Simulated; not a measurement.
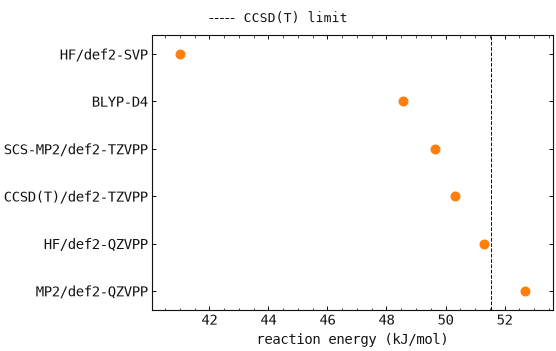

Electronic reaction energy of C₂H₇AlSi (C[SiH]1[CH2][AlH]1) → C₂H₇AlSi (C[CH]1[AlH][SiH2]1) (SMILES in brackets) at several levels (functionals in def2-TZVPP unless a basis is named), isolated molecules at PBE0-D4 triple-zeta geometries, minima by their frequencies, no zero-point or thermal terms. The line is frozen-core CCSD(T) at the basis limit (MP2 extrapolated from triple and quadruple zeta, plus CCSD(T) less MP2 in a smaller set). The distance of HF/def2-SVP, SCS-MP2/def2-TZVPP, CCSD(T)/def2-TZVPP and MP2/def2-QZVPP to the limit includes basis error.

Question: What do zero-point energy and temperature add?

Answer: Zero-point change −1.0 kJ/mol; at 298.15 K and 1 bar the CCSD(T) limit plus thermal terms gives an enthalpy of reaction of 49.6 and a free energy of 51.8 kJ/mol (harmonic PBE0-D4 modes, ideal gas).

Question: Which level comes closest to the line (CCSD(T) limit), and which misses most?

Answer: Closest HF/def2-QZVPP (51.3 kJ/mol), against 51.6 kJ/mol; farthest HF/def2-SVP (41.0 kJ/mol).
